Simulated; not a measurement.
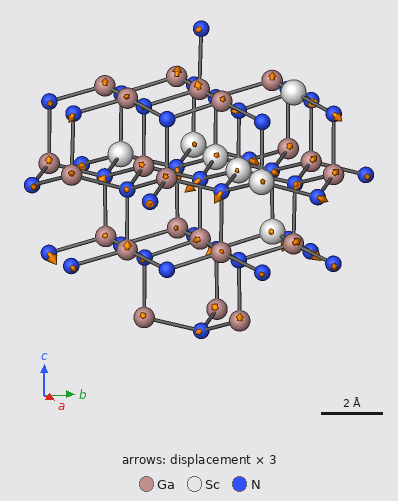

This is a relaxation of crystalline Ga39Sc9N48 (a generated structure, set up in P1). The starting structure is drawn; orange arrows show the displacements (the part carried along by the change of the cell is left out), 3 times their true length.

Style: ball-and-stick. Shown: the atoms within 5.8 Å of the atom that moves most (axes of the cell of the calculation (origin shifted)), slightly off an axis.

These are results of DFT, PBEsol, PAW, plane waves, not measurements. Settings: plane-wave cutoff 420 eV; k-point mesh 1 × 1 × 1; mesh shifted by (0.5, 0.5, 0.5); no spin polarisation; cell relaxed at fixed alpha, beta, gamma; force threshold 0.03 eV/Å; at most 80 steps.

> What did the optimiser do to the structure, and how much energy did it gain?

Over 7 geometry steps the energy falls by 62.4 meV per atom. The largest force component goes from 3.1 to 0.0069 eV/Å. The pressure goes from 2.82 to 0.01 GPa. The largest move relative to the cell is that of an N atom, 0.23 Å along [−1 −3 −3]. Largest moves by element: N 0.23 Å, Ga 0.13 Å, Sc 0.09 Å. The drawn cell changes as follows: a 9.838 → 9.669 Å (−1.7 %), b 11.360 → 11.270 Å (−0.8 %), c 10.093 → 10.461 Å (+3.6 %); the volume changes by +1.1 %. Near-neighbour distances that change, for instance: Sc–Sc 3.162 → 3.299 Å, N–Sc 1.942 → 2.066 Å, N–Sc 1.974 → 2.086 Å, N–Sc 1.937 → 2.044 Å. Among the angles between lasting bonds that change: Sc–N–Sc 115.3° → 102.8°, N–Sc–N 115.0° → 103.5°, Ga–N–Ga 104.1° → 113.8°. The space group stays P1 (No. 1). Cost: 11 s on 1 × NVIDIA GB300 with 8 threads of Arm Neoverse-V2, peak memory 2.3 GiB.
